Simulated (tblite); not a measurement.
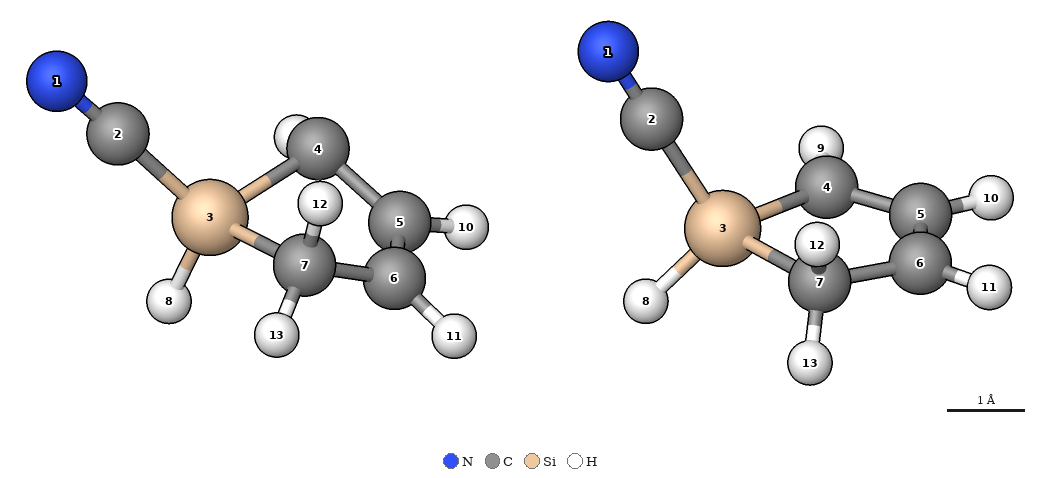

Two geometries of C5H6NSi (multiplicity 2), drawn at one scale. One is the start of a relaxation, the other its converged end. A ball-and-stick model, seen from a free direction.

All numbers below come from tblite, GFN2-xTB geometry optimisation, gas phase. 

> Which geometry has the lower energy?

The right one is the relaxed one. H11 moves most after the best rigid fit: 0.76 Å. Largest moves by element: H 0.76 Å, C 0.62 Å, N 0.57 Å, Si 0.18 Å. Some distances before and after: C2–Si3 1.774 → 1.873 Å, C5–C6 1.276 → 1.371 Å, C4–C5 1.468 → 1.391 Å, C5–H10 1.131 → 1.081 Å. Among the angles between lasting bonds that change: Si3–C4–H9 108.0° → 128.9°, Si3–C4–C5 98.9° → 109.9°, C2–Si3–H8 115.3° → 106.7°. Over 69 geometry steps the energy falls by 27.9 kcal/mol. Cost: 0.34 s on 1 thread of Arm Neoverse V2, with other jobs on the host.
